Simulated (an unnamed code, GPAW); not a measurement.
# Geometry or basis: what sets the conductance of hydroquinonedithiol between two Pd chains, part 3 of 4

Aim: the conductance of hydroquinonedithiol between two Pd chains after relaxation, and whether geometry, basis or functional moves it most.

GPAW 26.7.0 and the unnamed code; unnamed-code plane waves; relaxation of the junction with the lead ends held; PAW set soft_1 (the session's first sound run).

So far, transmission at the Fermi level (one spin): step 3 (plane-wave reference (PBE)) 0.0440.

**4. Double-zeta polarised basis**

Localised orbitals split the wire into layers that couple to their neighbours alone, which is what the Green's function method needs; double zeta with polarisation is the usual level for numbers.

This step: GPAW LCAO, PAW setups; Landauer transmission from Green's functions with principal layers (ASE), zero bias (GPAW 26.7.0).

The input, run.py:

```python
import json
import numpy as np
from ase import Atoms
from ase.transport.calculators import TransportCalculator
from gpaw import GPAW, FermiDirac
from gpaw.lcao.tools import get_lcao_hamiltonian
from scipy.linalg import eigh

# The junction with lead layers at both ends, along the third cell vector
device = Atoms(
    ['Pd', 'Pd', 'Pd', 'Pd', 'Pd', 'Pd', 'Pd', 'Pd', 'S', 'H', 'C', 'C', 'H', 'O', 'C', 'C', 'O', 'H', 'C', 'C', 'H', 'S', 'Pd', 'Pd', 'Pd', 'Pd', 'Pd', 'Pd', 'Pd', 'Pd'],
    positions=[
        [6.27284, 4.50000, 1.25000],
        [6.27284, 4.50000, 3.75000],
        [6.27284, 4.50000, 6.25000],
        [6.27284, 4.50000, 8.75000],
        [6.27284, 4.50000, 11.25000],
        [6.27284, 4.50000, 13.75000],
        [5.55922, 4.66969, 16.14941],
        [6.56287, 4.53307, 18.54417],
        [5.24943, 4.60037, 20.32944],
        [8.02138, 4.58230, 21.51783],
        [5.89205, 4.59578, 21.92601],
        [7.25300, 4.58621, 22.29032],
        [3.50328, 4.61247, 21.73813],
        [3.58827, 4.61215, 22.72222],
        [4.90425, 4.60117, 23.00313],
        [7.64193, 4.58220, 23.61972],
        [8.95800, 4.57529, 23.90046],
        [9.04287, 4.56963, 24.88452],
        [5.29324, 4.59397, 24.33247],
        [6.65429, 4.58351, 24.69674],
        [4.52521, 4.59664, 25.10528],
        [7.29714, 4.56953, 26.29302],
        [5.98234, 4.51082, 28.07708],
        [6.98539, 4.71561, 30.46581],
        [6.27284, 4.50000, 32.86022],
        [6.27284, 4.50000, 35.36022],
        [6.27284, 4.50000, 37.86022],
        [6.27284, 4.50000, 40.36022],
        [6.27284, 4.50000, 42.86022],
        [6.27284, 4.50000, 45.36022]],
    cell=[[12.54569, 0.0, 0.0], [0.0, 9.0, 0.0], [0.0, 0.0, 46.61022]],
    pbc=True)

# One principal layer of the lead: the first 5 atoms of the device
lead = Atoms(
    ['Pd', 'Pd', 'Pd', 'Pd', 'Pd'],
    positions=[
        [6.27284, 4.50000, 1.25000],
        [6.27284, 4.50000, 3.75000],
        [6.27284, 4.50000, 6.25000],
        [6.27284, 4.50000, 8.75000],
        [6.27284, 4.50000, 11.25000]],
    cell=[[12.54569, 0.0, 0.0], [0.0, 9.0, 0.0], [0.0, 0.0, 12.5]],
    pbc=True)

settings = dict(mode='lcao', basis='dzp', xc='PBE', h=0.18,
                occupations=FermiDirac(0.1), maxiter=250,
                mixer=dict(beta=0.1, nmaxold=8, weight=100.0),
                convergence=dict(density=0.0001))
energies = np.arange(-2, 2 + 1e-9, 0.025)
eta = 0.0001
n1, n2 = 1, 1
# k and -k transmit alike, so half of the mesh across the current serves
mesh = [(i, j) for i in range(n1) for j in range(n2) if (i, j) <= (-i % n1, -j % n2)]
weights = np.array([1 if (i, j) == (-i % n1, -j % n2) else 2 for i, j in mesh]) / (n1 * n2)

# [... helper functions left out ...]
fermi_lead = ground_state(lead, (1, 1, 9), 'lead.txt')
fermi_device = ground_state(device, (1, 1, 2), 'device.txt')
# [... loop over the mesh left out, but for ...]
        # Shift the lead onto the potential of the device's first layer
        shift = ((H[:, 0, 0] - H0[:, 0, 0]) / S0[0, 0]).real.mean()
# [...]
kT = 8.617333e-5 * 300
bias = [0.1, 0.2, 0.5, 1.0, 1.5, 2.0]
# [... integrals and printing left out ...]
```

The run is started by

```
> OMP_NUM_THREADS=1 OPENBLAS_NUM_THREADS=1 python run.py
```

Log:

```text
basis functions: device 582, principal layer 135
Fermi level: lead -4.3154 eV, device -4.1007 eV; lead shifted by -0.0017 eV
largest coupling past the next layer 1.07e-04 eV, largest misfit of the first layer 0.035 eV
  E-E_F (eV)   T (one spin)  channels
    -2.000    9.6128e-02    3.0000
    -1.975    1.8190e-01    3.0000
    -1.950    4.0378e-01    3.0000
    -1.925    8.7030e-01    3.0000
    -1.900    8.8702e-01    3.0000
    -1.875    5.0715e-01    3.0000
    -1.850    3.0418e-01    3.0000
    -1.825    2.0948e-01    3.0000
    -1.800    1.6059e-01    3.0000
    -1.775    1.3290e-01    3.0000
    -1.750    1.1620e-01    3.0000
    -1.725    1.0580e-01    3.0000
    -1.700    9.9289e-02    3.0000
    -1.675    9.5332e-02    3.0000
    -1.650    9.3106e-02    3.0000
    -1.625    9.2048e-02    3.0000
[...]
1.825    6.8024e-05    1.0000
     1.850    8.4376e-05    1.0000
     1.875    1.0339e-04    1.0000
     1.900    1.2542e-04    1.0000
     1.925    1.5087e-04    1.0000
     1.950    1.8021e-04    1.0000
     1.975    2.1399e-04    1.0000
     2.000    2.5284e-04    1.0000
conductance at 300 K: 0.037234 G0 a cell; thermopower 16.34 uV/K
current from the zero-bias T(E) at 0.1 V: 0.28386 uA
current from the zero-bias T(E) at 0.2 V: 0.53916 uA
current from the zero-bias T(E) at 0.5 V: 1.2419 uA
current from the zero-bias T(E) at 1.0 V: 9.0024 uA
current from the zero-bias T(E) at 1.5 V: 15.871 uA
current from the zero-bias T(E) at 2.0 V: 23.134 uA
```

This step gave:

| Quantity | Value |
| --- | --- |
| conductance | 0.03723 G₀ |
| largest coupling past the next principal layer | 1.07e-4 eV |
| largest misfit of the first principal layer | 0.03455 eV |
| shift that aligns the lead | -0.001664 eV |
| basis functions of the junction | 582 |
| basis functions of a principal layer | 135 |
| transmission at the Fermi level (one spin) | 0.03864 |

One spin. The transmission, zone mean by energy, zero at the Fermi level:

```tsv
energy (eV)	transmission, zone mean
-2.000	0.0961
-1.900	0.887
-1.800	0.161
-1.600	0.0918
-1.400	0.0809
-1.200	0.0378
-1.000	0.0151
-0.925	0.989
-0.800	0.963
-0.600	0.288
-0.400	0.932
-0.200	0.0498
0.000	0.0386
0.200	0.00177
0.400	7.6e-4
0.600	4.3e-4
0.800	2.5e-4
1.000	1.3e-4
1.200	5.8e-5
1.400	1.2e-5
1.600	1.7e-6
1.800	5.4e-5
2.000	2.5e-4
```

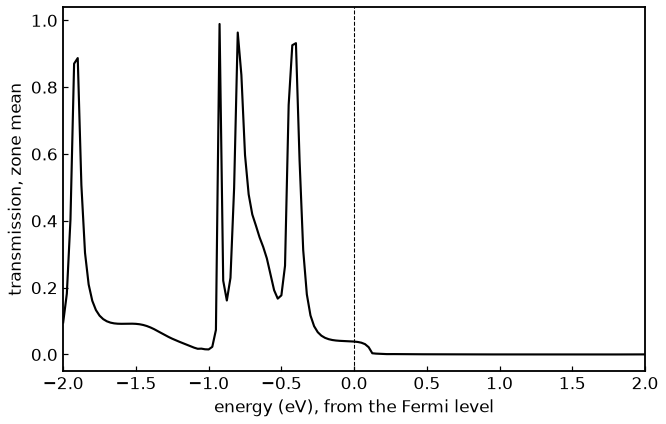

Transmission, zone mean, plotted against energy.

Crossings of the lead's bands, unfolded to its shortest repeat. The open channels, zone mean by energy, zero at the Fermi level:

```tsv
energy (eV)	open channels, zone mean
-2.000	3
-1.500	3
-1.000	5
-0.500	5
0.000	4
0.500	1
1.000	1
1.500	1
2.000	1
```

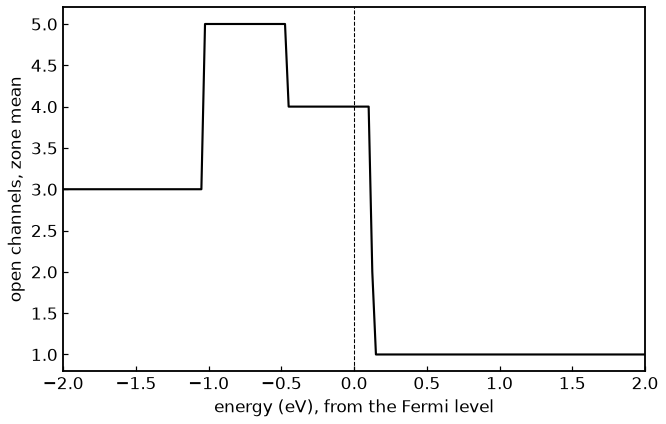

Open channels, zone mean against energy.

Not self-consistent under bias; the bias window is split evenly. Current through one cell, from the zero-bias transmission against bias:

```tsv
bias (V)	current through one cell, from the zero-bias transmission (μA)
0.100	0.284
0.200	0.539
0.500	1.24
1.000	9.00
1.500	15.9
2.000	23.1
```

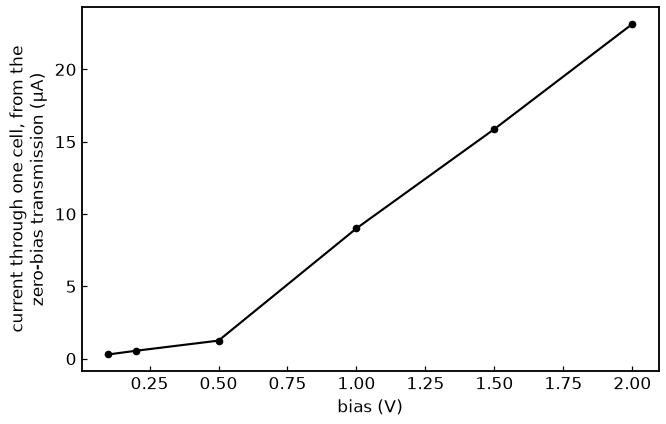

Current through one cell, from the zero-bias transmission against bias.

The transmission of the three most open eigenchannels by energy, zero at the Fermi level:

```tsv
energy (eV)	channel 1	channel 2	channel 3
-2.000	0.0907	0.00545	2.3e-5
-1.500	0.0827	0.00874	1.8e-4
-1.000	0.00886	0.00484	0.00131
-0.500	0.169	0.00760	1.2e-4
0.000	0.0331	0.00546	9.8e-5
0.500	5.7e-4	2.5e-11	0
1.000	1.3e-4	2.0e-11	0
1.500	1.4e-6	1.2e-11	0
2.000	2.5e-4	2.3e-12	0
```

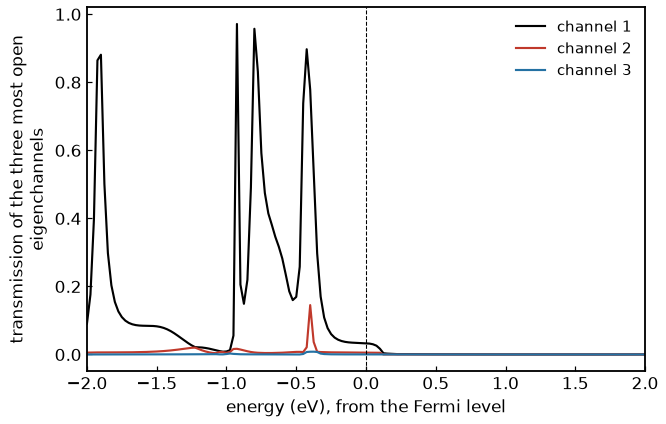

Transmission of the three most open eigenchannels against energy.

At the Fermi level T is 0.0386 against 0.0440 in plane waves. Couplings past the next layer reach 1.1e-4 eV, small enough to drop; the matrix elements of the cell's first layer differ from the bulk lead's by up to 0.035 eV. That layer keeps its own values in the calculation, and only beyond it is the lead taken as perfect. The Fermi levels of lead and junction count from different zeros of potential, one for each periodic cell; with both set to zero, the small remaining shift is what aligns them. By hand: G = 0.03723 × 77.48 μS = 2.88 μS, a resistance of 347 kΩ; at 0.1 V a linear junction would pass 0.288 μA, and the integral over the bias window gives 0.284 μA.

**5. GPAW, szp: basis = "szp(dzp)"**

The second zeta is dropped, the polarisation orbitals stay.

Changes to run.py since step 4:

```diff
@@ -57,3 +57,3 @@
 
-settings = dict(mode='lcao', basis='dzp', xc='PBE', h=0.18,
+settings = dict(mode='lcao', basis='szp(dzp)', xc='PBE', h=0.18,
                 occupations=FermiDirac(0.1), maxiter=250,
```

Log:

```text
basis functions: device 346, principal layer 75
Fermi level: lead -4.4765 eV, device -4.3912 eV; lead shifted by -0.0008 eV
largest coupling past the next layer 1.09e-04 eV, largest misfit of the first layer 0.037 eV
  E-E_F (eV)   T (one spin)  [channel counts left out]
    -2.000    8.9487e-01
    -1.975    3.5923e-01
    -1.950    1.6937e-01
[...]
1.975    7.6166e-05
     2.000    9.0038e-05
conductance at 300 K: 0.020113 G0 a cell; thermopower 78.93 uV/K
current from the zero-bias T(E) at 0.1 V: 0.15191 uA
current from the zero-bias T(E) at 0.2 V: 0.29381 uA
current from the zero-bias T(E) at 0.5 V: 0.75116 uA
current from the zero-bias T(E) at 1.0 V: 5.0083 uA
current from the zero-bias T(E) at 1.5 V: 12.906 uA
current from the zero-bias T(E) at 2.0 V: 21.489 uA
```

This step gave:

```yaml
conductance: 0.02011 G₀
largest_coupling_past_the_next_principal_layer: 1.09e-4 eV
largest_misfit_of_the_first_principal_layer: 0.03729 eV
shift_that_aligns_the_lead: -7.74e-4 eV
basis_functions_of_the_junction: 346
basis_functions_of_a_principal_layer: 75
transmission_at_the_fermi_level_one_spin: 0.02388
```

One spin. Transmission, zone mean against energy, zero at the Fermi level:

```tsv
energy (eV)	transmission, zone mean
-2.000	0.895
-1.800	0.0411
-1.600	0.0475
-1.400	0.0361
-1.200	0.0132
-1.050	0.734
-1.000	0.113
-0.850	0.942
-0.800	0.466
-0.600	0.159
-0.525	0.831
-0.400	0.208
-0.200	0.0379
0.000	0.0239
0.200	5.4e-4
0.400	3.5e-4
0.600	2.5e-4
0.800	1.7e-4
1.000	1.0e-4
1.200	4.9e-5
1.400	1.4e-5
1.600	3.0e-8
1.800	1.7e-5
2.000	9.0e-5
```

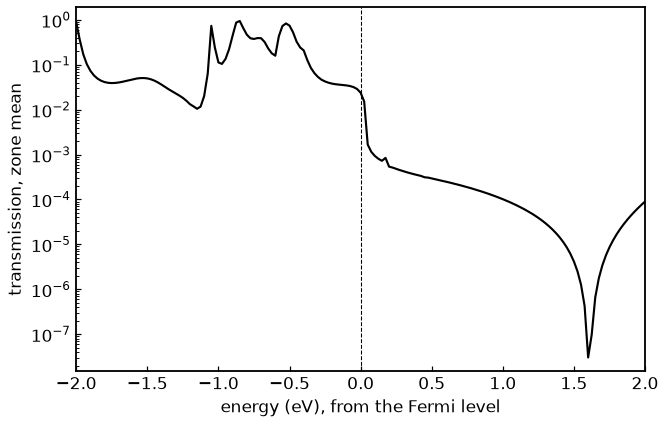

Transmission, zone mean, plotted against energy.

The conductance, 0.0201 G₀, lies 46 % below that of the dzp run.

**6. GPAW, sz: basis = "sz(dzp)"**

The minimal basis is the cheapest rung: no second zeta and no polarisation.

Changes to run.py since step 5:

```diff
@@ -57,3 +57,3 @@
 
-settings = dict(mode='lcao', basis='szp(dzp)', xc='PBE', h=0.18,
+settings = dict(mode='lcao', basis='sz(dzp)', xc='PBE', h=0.18,
                 occupations=FermiDirac(0.1), maxiter=250,
```

Log:

```text
basis functions: device 236, principal layer 60
Fermi level: lead -4.4973 eV, device -4.4595 eV; lead shifted by -0.0003 eV
largest coupling past the next layer 1.08e-04 eV, largest misfit of the first layer 0.023 eV
  E-E_F (eV)   T (one spin)  [channel counts left out]
    -2.000    4.3531e-01
    -1.975    1.9792e-01
    -1.950    1.1517e-01
[...]
1.975    1.8301e-04
     2.000    2.0090e-04
conductance at 300 K: 0.028233 G0 a cell; thermopower 63.13 uV/K
current from the zero-bias T(E) at 0.1 V: 0.21028 uA
current from the zero-bias T(E) at 0.2 V: 0.39248 uA
current from the zero-bias T(E) at 0.5 V: 0.95404 uA
current from the zero-bias T(E) at 1.0 V: 6.6289 uA
current from the zero-bias T(E) at 1.5 V: 17.1 uA
current from the zero-bias T(E) at 2.0 V: 25.137 uA
```

This step gave:

- conductance: 0.02823 G₀
- largest coupling past the next principal layer: 1.08e-4 eV
- largest misfit of the first principal layer: 0.02254 eV
- shift that aligns the lead: -3.50e-4 eV
- basis functions of the junction: 236
- basis functions of a principal layer: 60
- transmission at the Fermi level (one spin): 0.03377

The conductance, 0.0282 G₀, lies 24 % below that of the dzp run.

**7. revPBE in the dzp basis: xc = "revPBE"**

Back in the dzp basis, the functional changes from PBE to revPBE, to set the spread between functionals beside that between bases.

Changes to run.py since step 6:

```diff
@@ -57,3 +57,3 @@
 
-settings = dict(mode='lcao', basis='sz(dzp)', xc='PBE', h=0.18,
+settings = dict(mode='lcao', basis='dzp', xc='revPBE', h=0.18,
                 occupations=FermiDirac(0.1), maxiter=250,
```

Log:

```text
basis functions: device 582, principal layer 135
Fermi level: lead -4.1665 eV, device -3.9629 eV; lead shifted by -0.0021 eV
largest coupling past the next layer 1.03e-04 eV, largest misfit of the first layer 0.034 eV
  E-E_F (eV)   T (one spin)  [channel counts left out]
    -2.000    1.0491e-01
    -1.975    2.0600e-01
    -1.950    4.7604e-01
[...]
1.975    1.8476e-04
     2.000    2.1915e-04
conductance at 300 K: 0.037114 G0 a cell; thermopower 17.76 uV/K
current from the zero-bias T(E) at 0.1 V: 0.28211 uA
current from the zero-bias T(E) at 0.2 V: 0.532 uA
current from the zero-bias T(E) at 0.5 V: 1.1927 uA
current from the zero-bias T(E) at 1.0 V: 8.7164 uA
current from the zero-bias T(E) at 1.5 V: 15.435 uA
current from the zero-bias T(E) at 2.0 V: 22.671 uA
```

This step gave:

```
conductance                                    : 0.03711 G₀
largest coupling past the next principal layer : 1.03e-4 eV
largest misfit of the first principal layer    : 0.03411 eV
shift that aligns the lead                     : -0.002100 eV
basis functions of the junction                : 582
basis functions of a principal layer           : 135
transmission at the Fermi level (one spin)     : 0.03881
```

One spin. Table of transmission, zone mean by energy, zero at the Fermi level:

```tsv
energy (eV)	transmission, zone mean
-2.0000	0.105
-1.9250	0.955
-1.7500	0.106
-1.5000	0.0894
-1.2500	0.0428
-1.0000	0.0164
-0.9250	0.393
-0.8000	0.988
-0.7500	0.545
-0.5000	0.145
-0.4250	0.900
-0.2500	0.0615
0.0000	0.0388
0.2500	0.00115
0.5000	5.4e-4
0.7500	2.8e-4
1.0000	1.3e-4
1.2500	4.6e-5
1.5000	2.3e-6
1.7500	2.5e-5
2.0000	2.2e-4
```

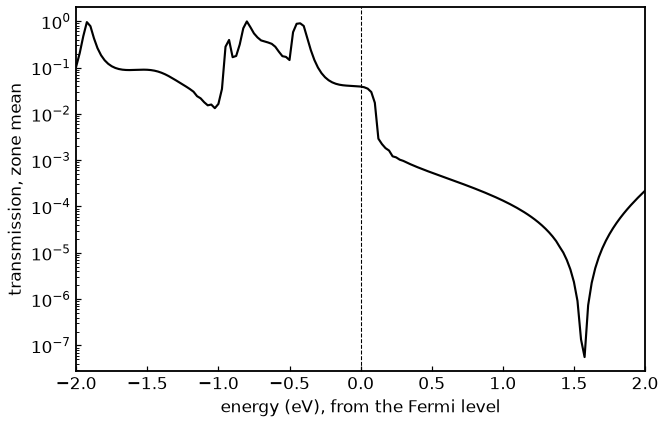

Transmission, zone mean, plotted against energy.

The conductance, 0.0371 G₀, lies 0.3 % below that of the dzp run.

**8. Without the relaxation: geometry = "as built"**

The dzp basis with PBE on the structure as first built shows what the relaxation was worth.

Changes to run.py since step 7:

```diff
@@ -18,20 +18,20 @@
         [6.27284, 4.50000, 13.75000],
-        [5.55922, 4.66969, 16.14941],
-        [6.56287, 4.53307, 18.54417],
-        [5.24943, 4.60037, 20.32944],
-        [8.02138, 4.58230, 21.51783],
-        [5.89205, 4.59578, 21.92601],
-        [7.25300, 4.58621, 22.29032],
-        [3.50328, 4.61247, 21.73813],
-        [3.58827, 4.61215, 22.72222],
-        [4.90425, 4.60117, 23.00313],
-        [7.64193, 4.58220, 23.61972],
-        [8.95800, 4.57529, 23.90046],
-        [9.04287, 4.56963, 24.88452],
-        [5.29324, 4.59397, 24.33247],
-        [6.65429, 4.58351, 24.69674],
-        [4.52521, 4.59664, 25.10528],
-        [7.29714, 4.56953, 26.29302],
-        [5.98234, 4.51082, 28.07708],
-        [6.98539, 4.71561, 30.46581],
+        [6.27284, 4.50000, 16.25000],
+        [6.27284, 4.50000, 18.75000],
+        [4.80365, 5.23905, 20.47037],
+        [7.63911, 5.24712, 21.22639],
+        [5.63233, 5.23233, 22.04999],
+        [7.02589, 5.23828, 22.12294],
+        [3.25000, 5.26236, 22.29772],
+        [3.52405, 5.24461, 23.23498],
+        [4.89359, 5.23837, 23.24114],
+        [7.65207, 5.23836, 23.36908],
+        [9.02161, 5.24460, 23.37523],
+        [9.29565, 5.26238, 24.31250],
+        [5.51976, 5.23832, 24.48728],
+        [6.91333, 5.23236, 24.56023],
+        [4.90654, 5.24719, 25.38382],
+        [7.74200, 5.23912, 26.13984],
+        [6.27284, 4.50000, 27.86022],
+        [6.27284, 4.50000, 30.36022],
         [6.27284, 4.50000, 32.86022],
@@ -57,3 +57,3 @@
 
-settings = dict(mode='lcao', basis='dzp', xc='revPBE', h=0.18,
+settings = dict(mode='lcao', basis='dzp', xc='PBE', h=0.18,
                 occupations=FermiDirac(0.1), maxiter=250,
```

Log:

```text
basis functions: device 582, principal layer 135
Fermi level: lead -4.3154 eV, device -4.1525 eV; lead shifted by -0.0013 eV
largest coupling past the next layer 1.07e-04 eV, largest misfit of the first layer 0.033 eV
  E-E_F (eV)   T (one spin)  channels
    -2.000    7.5919e-01    3.0000
    -1.975    8.2069e-01    3.0000
    -1.950    8.7698e-01    3.0000
[...]
1.975    1.5236e-04    1.0000
     2.000    1.4504e-04    1.0000
conductance at 300 K: 0.597 G0 a cell; thermopower 11.18 uV/K
current from the zero-bias T(E) at 0.1 V: 4.539 uA
current from the zero-bias T(E) at 0.2 V: 8.5496 uA
current from the zero-bias T(E) at 0.5 V: 17.125 uA
current from the zero-bias T(E) at 1.0 V: 24.037 uA
current from the zero-bias T(E) at 1.5 V: 39.056 uA
current from the zero-bias T(E) at 2.0 V: 43.448 uA
```

Numbers from this step:

| Quantity | Value |
| --- | --- |
| conductance | 0.5970 G₀ |
| largest coupling past the next principal layer | 1.07e-4 eV |
| largest misfit of the first principal layer | 0.03284 eV |
| shift that aligns the lead | -0.001293 eV |
| transmission at the Fermi level (one spin) | 0.6238 |

One spin. Transmission, zone mean against energy, zero at the Fermi level:

```tsv
energy (eV)	transmission, zone mean
-2.000	0.759
-1.825	1.00
-1.800	0.998
-1.600	0.949
-1.400	0.977
-1.200	0.337
-1.000	0.125
-0.900	0.300
-0.800	0.0900
-0.650	1.02
-0.600	0.880
-0.400	0.263
-0.200	0.491
-0.025	0.629
0.000	0.624
0.175	0.820
0.200	0.152
0.400	0.00390
0.600	7.3e-4
0.800	1.3e-4
1.000	2.5e-6
1.200	2.5e-5
1.400	9.1e-5
1.600	1.5e-4
1.800	1.8e-4
2.000	1.5e-4
```

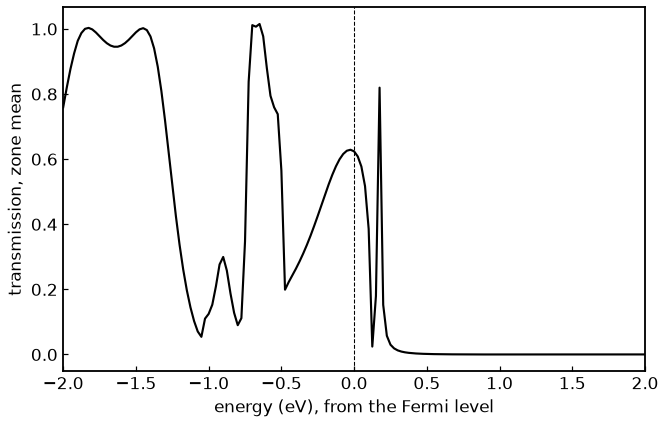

Transmission, zone mean against energy.

The conductance, 0.597 G₀, lies a factor of 16 above that of the dzp run. At 0.125 eV T drops to or jumps from 0.0243 where the lead's channel count changes: a band edge of the lead lies in the thermal window, and enters the average.

(Part 3 of 4 ends here.)

[Logs are printed without paths, hosts, clocks, repeated set-up lines and the standing remarks that a program may print on its own settings, such as how far it seeks lower states.]

[Hosts, paths, dates, database ids (printed as entryN), source tags and the programs' standing remarks are cut or masked in the printed files.]
